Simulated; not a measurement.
# Distances in amorphous Si₀.₆₀Ge₀.₄₀

Amorphous Si₀.₆₀Ge₀.₄₀ at 3.59 g/cm³. 161 atoms were melted at 3500 K with Tersoff's potential (1989) and cooled to 700 K at 10 K/ps. After that cell and atoms were relaxed with r²SCAN. g(r) compares the number of pairs at each distance with that of a uniform spread of atoms, here smoothed by 0.05 Å.

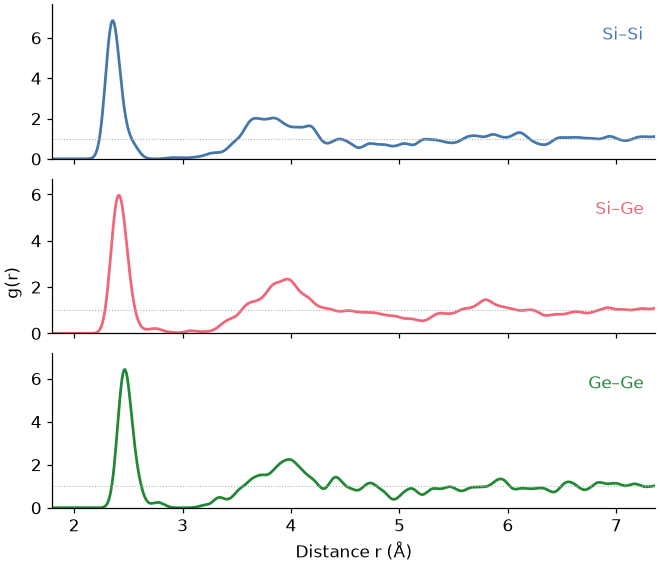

Si–Si bonds average 2.38 Å, Si–Ge bonds 2.44 Å and Ge–Ge bonds 2.49 Å. A Si atom has 2.5 Si and 1.6 Ge neighbours on average. A Ge atom has 2.4 Si and 1.7 Ge neighbours on average. Beyond 7.4 Å, half the width of the box, the cell's own copies would show.

Values given without a source come from calculations.

The run (cell relaxation, r2SCAN, Si97Ge64, 161 atoms, k-mesh 1×1×1, cutoff 500 eV) took 19 min on 16 threads of Arm Neoverse V2, shared host.
